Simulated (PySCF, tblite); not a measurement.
**C4H10OSeSi: geometry, infrared bands and NMR shifts**

Wanted: the infrared bands and NMR shifts of C4H10OSeSi (`COC[SiH]1C[Se]C1`), by calculation.

The runs use tblite 0.8.0 and PySCF 2.14.0, with density-fitted response routines of our own; the level of theory stands in each step. All values are computed, except where a source is named. Atoms are numbered from 0 throughout.

### Step 1. The starting structure

17 atoms, charge 0, multiplicity 1; geometry from: force field or distance geometry start.

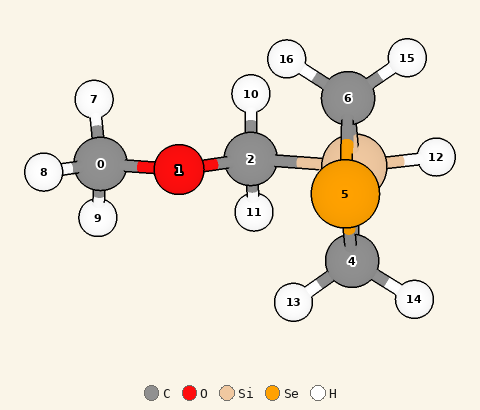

The starting geometry (carbon grey, oxygen red, silicon light orange, selenium orange, hydrogen white), atoms numbered.

### Step 2. Optimising the geometry with GFN2-xTB

The job: settings as JSON, then the geometry in Å.

```
{"job": {"kind": "relax", "xc": "GFN2-xTB", "basis": "xTB"}, "charge": 0, "multiplicity": 1}
C      2.575100    -0.056800     0.952400
O      1.164600    -0.069100     0.759300
C      0.886800     0.150700    -0.588100
Si    -0.976100     0.134500    -0.837500
C     -1.860100     1.143500     0.451700
Se    -2.724500    -0.329400     1.395200
C     -1.766400    -1.321300     0.007200
H      3.067700    -0.857300     0.373900
H      2.788800    -0.237400     2.027100
H      2.990300     0.936700     0.689900
H      1.307500    -0.646200    -1.235900
H      1.239800     1.149800    -0.917000
H     -1.454400     0.351700    -2.192300
H     -1.145900     1.691500     1.096700
H     -2.612800     1.824600    -0.019800
H     -2.475900    -1.847800    -0.652700
H     -1.011300    -2.005700     0.453100
```

Launch:

```
$ OMP_NUM_THREADS=1 python probes_run.py task.json out
```

One launch serves the whole session: the jobs run in the order shown.

Output:

```text
step      E/eV     max force
  0    -613.96045    2.181
  1    -614.10523    0.639
  2    -614.15786    0.666
  3    -614.21185    0.712
  4    -614.27108    0.520
  5    -614.30236    0.404
  6    -614.31537    0.255
  7    -614.32059    0.135
  8    -614.32387    0.179
  9    -614.32652    0.163
 10    -614.32815    0.097
 11    -614.32934    0.084
 12    -614.33079    0.089
 13    -614.33284    0.125
 14    -614.33500    0.126
 15    -614.33659    0.077
 16    -614.33755    0.067
 17    -614.33817    0.049
 18    -614.33863    0.052
 19    -614.33898    0.036
 20    -614.33923    0.037
 21    -614.33943    0.036
 22    -614.33961    0.034
 23    -614.33976    0.032
 24    -614.33991    0.028
 25    -614.34007    0.034
 26    -614.34026    0.037
 27    -614.34047    0.042
 28    -614.34073    0.038
 29    -614.34100    0.039
 30    -614.34123    0.029
 31    -614.34137    0.031
 32    -614.34146    0.035
 33    -614.34156    0.033
 34    -614.34171    0.030
 35    -614.34192    0.039
 36    -614.34220    0.047
 37    -614.34256    0.053
 38    -614.34310    0.080
 39    -614.34387    0.109
 40    -614.34480    0.110
 41    -614.34560    0.074
 42    -614.34610    0.041
 43    -614.34642    0.046
 44    -614.34665    0.037
 45    -614.34679    0.036
 46    -614.34685    0.019
 47    -614.34691    0.018
 48    -614.34699    0.017
 49    -614.34705    0.018
 50    -614.34713    0.021
 51    -614.34720    0.021
 52    -614.34728    0.019
 53    -614.34735    0.017
 54    -614.34739    0.015
 55    -614.34744    0.017
 56    -614.34751    0.021
 57    -614.34763    0.031
 58    -614.34781    0.040
 59    -614.34805    0.041
 60    -614.34832    0.049
 61    -614.34861    0.057
 62    -614.34892    0.051
 63    -614.34917    0.039
 64    -614.34935    0.028
 65    -614.34951    0.027
 66    -614.34967    0.030
 67    -614.34981    0.043
 68    -614.34994    0.035
 69    -614.35001    0.018
 70    -614.35006    0.017
 71    -614.35011    0.019
 72    -614.35016    0.024
 73    -614.35020    0.016
 74    -614.35022    0.009
```

Hardware: 1 thread of Arm Neoverse N1, shared host.

The steps of the relaxation: (not every step is listed)

```csv
step,energy from step 0 (eV),largest force (eV/Å)
0,0.0000,2.1814
1,-0.1448,0.6394
2,-0.1974,0.6664
3,-0.2514,0.7123
4,-0.3106,0.5204
5,-0.3419,0.4039
6,-0.3549,0.2555
7,-0.3601,0.1346
8,-0.3634,0.1791
14,-0.3745,0.1259
20,-0.3788,0.0367
26,-0.3798,0.0368
32,-0.3810,0.0350
38,-0.3827,0.0804
44,-0.3862,0.0374
50,-0.3867,0.0210
56,-0.3871,0.0214
62,-0.3885,0.0509
68,-0.3895,0.0353
69,-0.3896,0.0178
70,-0.3896,0.0175
71,-0.3897,0.0187
72,-0.3897,0.0235
73,-0.3897,0.0155
74,-0.3898,0.0087
```

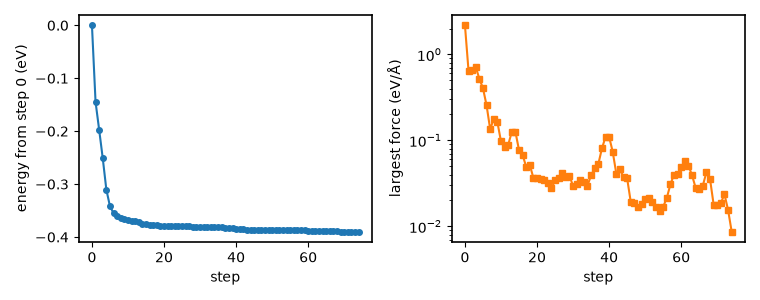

Energy and force, step by step.

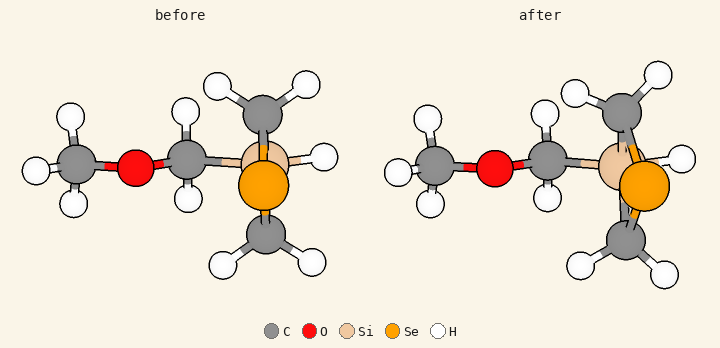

The geometry before (left) and after (right).

Close pairs (by a distance rule), those that changed most:

| bond | before (Å) | after (Å) | change (Å) |
| --- | --- | --- | --- |
| Si3–C6 | 1.859 | 1.912 | +0.052 |
| Si3–C4 | 1.861 | 1.912 | +0.052 |
| C4–Se5 | 1.951 | 1.986 | +0.035 |
| C4–H14 | 1.119 | 1.086 | -0.033 |
| Se5–C6 | 1.957 | 1.985 | +0.029 |
| C6–H16 | 1.112 | 1.087 | -0.025 |
| C2–Si3 | 1.880 | 1.903 | +0.024 |
| C0–H8 | 1.111 | 1.088 | -0.022 |

The end geometry stands in the next job.

### Step 3. Harmonic vibrations with GFN2-xTB

The job: settings as JSON, then the geometry in Å.

```
{"job": {"kind": "ir", "xc": "GFN2-xTB", "basis": "xTB"}, "charge": 0, "multiplicity": 1}
C      2.618141    -0.048983     0.932544
O      1.240702    -0.055435     0.668103
C      0.924396     0.171422    -0.687287
Si    -0.975918     0.121685    -0.780297
C     -1.891364     1.221929     0.487735
Se    -3.043225    -0.283619     1.080255
C     -1.791335    -1.407783     0.026671
H      3.133464    -0.835810     0.366934
H      2.736245    -0.231411     1.998956
H      3.066529     0.919105     0.674671
H      1.380733    -0.596780    -1.325179
H      1.321600     1.138921    -1.020948
H     -1.444025     0.348293    -2.155511
H     -1.296207     1.576858     1.325573
H     -2.492270     2.037799     0.096381
H     -2.335318    -2.083882    -0.626457
H     -1.159144    -1.980278     0.701061
```

Output:

```text
mode    cm-1     km/mol
  1      33.6      0.79
  2      44.4      1.91
  3      72.8      2.68
  4     110.9      3.01
  5     163.3      4.43
  6     226.2      1.80
  7     234.6      8.33
  8     276.8     10.10
  9     382.8      5.71
 10     524.5      0.95
 11     570.6     49.45
 12     578.1     71.35
 13     633.1    102.70
 14     681.9     10.15
 15     698.3      4.50
 16     705.0     22.61
 17     728.6     77.70
 18     800.7     72.54
 19     821.6    169.53
 20     940.1      0.53
 21     954.3     13.94
 22     981.0     42.40
 23    1066.9      7.34
 24    1077.1     25.08
 25    1109.6     67.64
 26    1135.1      0.77
 27    1156.2      4.41
 28    1194.2     24.81
 29    1293.0      5.39
 30    1406.3      9.62
 31    1408.6      5.60
 32    1409.7      0.83
 33    1468.8      4.74
 34    1487.7      8.44
 35    1495.0      0.07
 36    2213.4    328.83
 37    2856.0     71.50
 38    2891.8     40.07
 39    2893.0     53.40
 40    2917.1     68.28
 41    2995.1      2.79
 42    2995.8     10.12
 43    3007.1     15.50
 44    3008.4     15.80
 45    3027.3     19.16
```

The strongest bands and the atoms that carry them (share of the mass-weighted mode):

```
cm⁻¹  km/mol                                  atoms
 578    71.3             H12 52 %, C6 13 %, C4 12 %
 633   102.7                               H12 80 %
 729    77.7   H16 17 %, H13 17 %, C4 14 %, C6 14 %
 801    72.5  H10 30 %, H11 30 %, C2 18 %, Si3 12 %
 822   169.5                      Si3 37 %, C2 24 %
2213   328.8                               H12 97 %
2856    71.5                     H10 47 %, H11 44 %
2917    68.3                       H7 49 %, H9 46 %
```

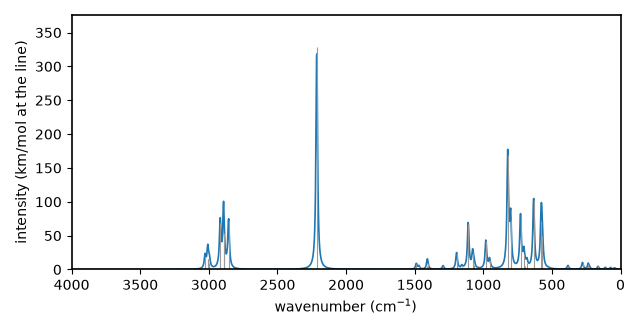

The infrared spectrum from these modes, unscaled. Lines are broadened to a width of 14 cm⁻¹ (Lorentzian).

### Step 4. NMR shieldings: PBE0/pcSseg-1

Settings changed since step 3:

```diff
@@ -1,2 +1,2 @@
-{"job": {"kind": "ir", "xc": "GFN2-xTB", "basis": "xTB"}, "charge": 0, "multiplicity": 1}
+{"job": {"kind": "nmr", "xc": "PBE0", "basis": "pcSseg-1"}, "charge": 0, "multiplicity": 1}
 C      2.618141    -0.048983     0.932544
```

With the program's defaults for keys left out, this is: GIAO PBE0/pcSseg-1 NMR shielding, non-relativistic, gas phase.

Output:

```text
coarse grid: 64368 points
cycle   1  E = -2923.6376784636  dE = -3.679e-01  |g| = 8.726e-01  |ddm| = 3.813e+00
cycle   2  E = -2923.5663267895  dE =  7.135e-02  |g| = 9.325e-01  |ddm| = 1.256e+00
cycle   3  E = -2923.7064859774  dE = -1.402e-01  |g| = 2.335e-01  |ddm| = 9.435e-01
cycle   4  E = -2923.7167190389  dE = -1.023e-02  |g| = 3.511e-02  |ddm| = 1.852e-01
cycle   5  E = -2923.7168840345  dE = -1.650e-04  |g| = 8.130e-03  |ddm| = 2.782e-02
cycle   6  E = -2923.7168982394  dE = -1.420e-05  |g| = 2.000e-03  |ddm| = 8.735e-03
cycle   7  E = -2923.7168992246  dE = -9.852e-07  |g| = 6.448e-04  |ddm| = 2.698e-03
final grid: 134760 points
cycle   8  E = -2923.7169084948  dE =  5.565e-08  |g| = 8.784e-04  |ddm| = 2.104e-03
cycle   9  E = -2923.7169082571  dE =  2.377e-07  |g| = 1.325e-03  |ddm| = 2.167e-03
cycle  10  E = -2923.7169086949  dE = -4.379e-07  |g| = 7.682e-05  |ddm| = 1.261e-03
cycle  11  E = -2923.7169086963  dE = -1.395e-09  |g| = 1.106e-05  |ddm| = 8.392e-05
cycle  12  E = -2923.7169086964  dE = -3.365e-11  |g| = 3.240e-06  |ddm| = 1.110e-05
converged SCF energy = -2923.7169086964

GIAO shielding tensors (ppm)
atom      isotropic    diamagn.    paramagn.     s11        s22        s33       span
  0 C      121.450     242.759    -121.309     90.080     90.714    183.556     93.476
  1 O      336.083     399.887     -63.803    323.811    332.758    351.681     27.869
  2 C      119.366     252.255    -132.889     89.916    102.024    166.159     76.243
  3 Si     345.333     877.869    -532.537    288.914    349.030    398.054    109.141
  4 C      173.701     251.975     -78.274    140.206    177.813    203.084     62.877
  5 Se    1606.523    2997.348   -1390.825   1105.149   1329.297   2385.124   1279.975
  6 C      173.860     251.915     -78.055    140.509    177.941    203.131     62.622
  7 H       28.338      28.500      -0.163     24.579     25.898     34.536      9.957
  8 H       27.570      28.598      -1.028     23.245     25.177     34.288     11.043
  9 H       28.340      28.480      -0.140     24.584     25.904     34.531      9.947
 10 H       28.649      31.490      -2.841     25.008     27.341     33.599      8.591
 11 H       28.658      31.458      -2.801     25.018     27.360     33.595      8.576
 12 H       26.183      28.003      -1.820     23.544     24.564     30.442      6.898
 13 H       28.672      31.184      -2.512     25.154     25.782     35.080      9.926
 14 H       29.695      29.517       0.178     24.127     27.257     37.701     13.574
 15 H       29.701      29.537       0.165     24.119     27.275     37.710     13.591
 16 H       28.671      31.198      -2.526     25.162     25.772     35.081      9.919
```

Wall time 65 s (1 thread of Arm Neoverse N1, shared host); peak memory 1 GiB.

The references, computed at this level on geometries of the same kind, shield at (ppm): ¹H TMS 31.72, ¹³C TMS 186.9, ²⁹Si TMS 349.2, ¹⁷O H2O 336.1, ⁷⁷Se Me2Se 1758. Their shielding less the atom's gives the shift. The references are single molecules in the gas phase, so shifts against H2O, NH3, PH3, H3PO4 or CFCl3 are not on the usual liquid scales and can be off by tens of ppm. Atoms listed in one row are averaged.

```csv
atoms,environment,σ (ppm),δ (ppm)
C2,sp3 CH2 bonded to O and Si,119.4,67.6
C0,methyl carbon bonded to O,121.5,65.5
"C4, C6",sp3 CH2 bonded to Se and Si,173.8,13.1
H12,"hydrogen on a silicon bonded to 3 C, in a 4-membered ring",26.18,5.53
"H7, H8, H9",hydrogen on a methyl carbon bonded to O,28.08,3.63
"H10, H11",hydrogen on an sp3 CH2 bonded to O and Si,28.65,3.06
"H13, H16",hydrogen on an sp3 CH2 bonded to Se and Si,28.67,3.05
"H14, H15",hydrogen on an sp3 CH2 bonded to Se and Si,29.70,2.02
O1,ether oxygen,336.1,0.0
Si3,"silicon bonded to 3 C, H, in a 4-membered ring",345.3,3.8
Se5,"selenium bonded to 2 C, in a 4-membered ring",1607,152
```

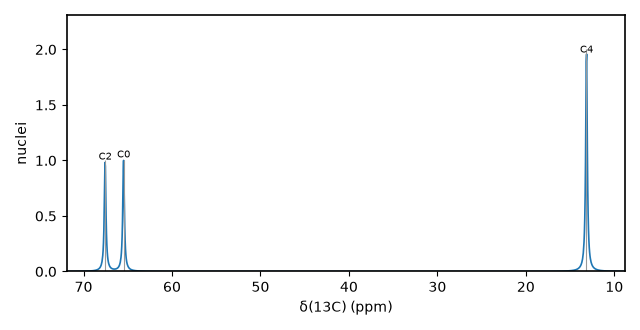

¹³C lines at the computed shifts, without couplings. Lines are broadened to a width of 0.22 ppm (Lorentzian).

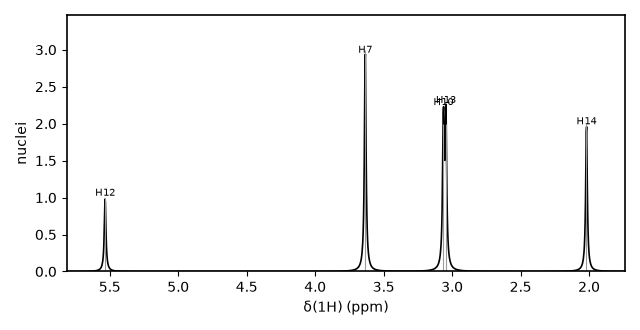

¹H lines at the computed shifts, without couplings. Lines are broadened to a width of 0.01 ppm (Lorentzian).

The run also stored atomic charges by several schemes (e):

```
 atoms  Mulliken    IAO  Hirshfeld  ESP fit
    C0     -0.02  -0.20      -0.04    -0.27
    O1     -0.53  -0.39      -0.14    -0.25
    C2     -0.26  -0.34      -0.09     0.14
   Si3      0.96   0.94       0.37     0.18
C4, C6     -0.57  -0.66      -0.19    -0.33
   Se5     -0.15   0.12       0.02    -0.12
```

Mulliken charges:

C0 -0.02; O1 -0.53; C2 -0.26; Si3 0.96; C4 -0.57; Se5 -0.15; C6 -0.57; H7 0.09; H8 0.12; H9 0.09; H10 0.12; H11 0.12; H12 -0.08; H13 0.17; H14 0.16; H15 0.16; H16 0.17

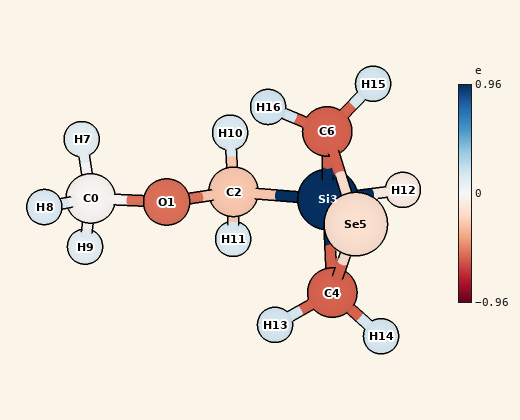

Mulliken charges, as colours on the atoms.

Mayer bond orders: C0–O1 0.93, O1–C2 0.89, C2–Si3 0.87, Si3–C4 0.87, C4–Se5 1.01, Se5–C6 1.01, C6–Si3 0.87.

Ring of atoms Si3, C4, Se5, C6: NICS(0) -3.3, NICS(1) -0.3, NICS(1)zz 7.8 ppm (means of both faces).

### Step 5. Results

| quantity | value |
| --- | --- |
| strongest single infrared mode (GFN2-xTB) | 2213 cm⁻¹, 329 km/mol |
| zero-point energy (GFN2-xTB) | 81.0 kcal/mol |
| ¹³C shifts against TMS (PBE0/pcSseg-1, means over atoms taken as alike) | 67.6, 65.5, 13.1 ppm |
| ¹H shifts against TMS (PBE0/pcSseg-1, means over atoms taken as alike) | 5.53, 3.63, 3.06, 3.05, 2.02 ppm |
| ¹⁷O shifts against H2O (PBE0/pcSseg-1) | 0.0 ppm |
| ²⁹Si shifts against TMS (PBE0/pcSseg-1) | 3.8 ppm |
| ⁷⁷Se shifts against Me2Se (PBE0/pcSseg-1) | 152 ppm |

In words: The optimisation took 74 steps and gained 0.390 eV; among the close pairs (by a distance rule), Si3–C6 changed most, from 1.859 to 1.912 Å. All 45 modes are real, so the xTB geometry is a minimum. The strongest single mode, at 2213 cm⁻¹, moves mainly H12. Unscaled tight-binding wavenumbers are off by several per cent, some by more. Its intensities can rank the bands wrongly. At PBE0/pcSseg-1: The largest span, 1280 ppm, is at Se5, where the paramagnetic term is -1391 ppm. Spin-orbit coupling is left out, which matters for shieldings and couplings at and beside the heavy atoms.
